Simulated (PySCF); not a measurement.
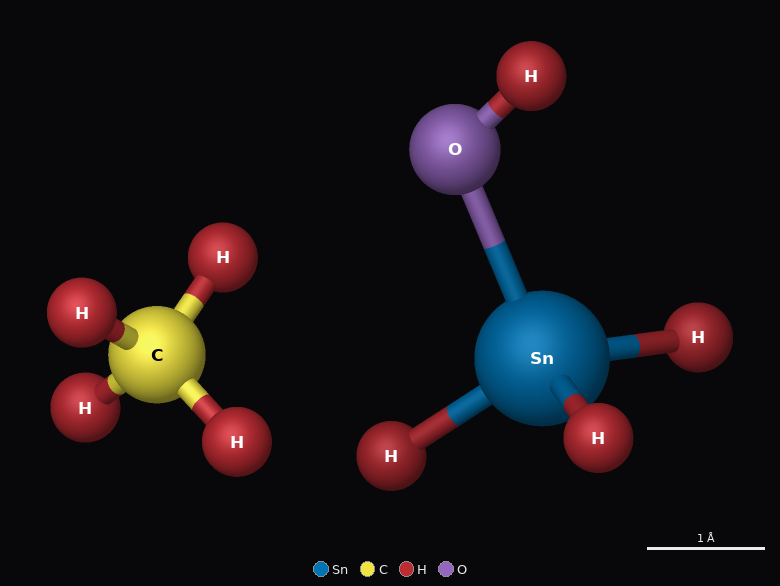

The picture comes from a calculation with PySCF.

The picture shows a molecular structure as a ball-and-stick model. Every bond is drawn as one stick, whatever its order.

### Which formula does it have?

CH₈OSn, 11 atoms: 1 carbon, 8 hydrogen, 1 oxygen and 1 tin. Judged by distances it falls into 2 fragments: H4OSn, CH4.

### What is the point group of this geometry?

C1.

Time and hardware: the PBE0-D4/def2-TZVP run behind this (11 atoms in its input) took 9.7 min on 4 threads of Intel Xeon at 2.5 GHz. The host was shared with other jobs.
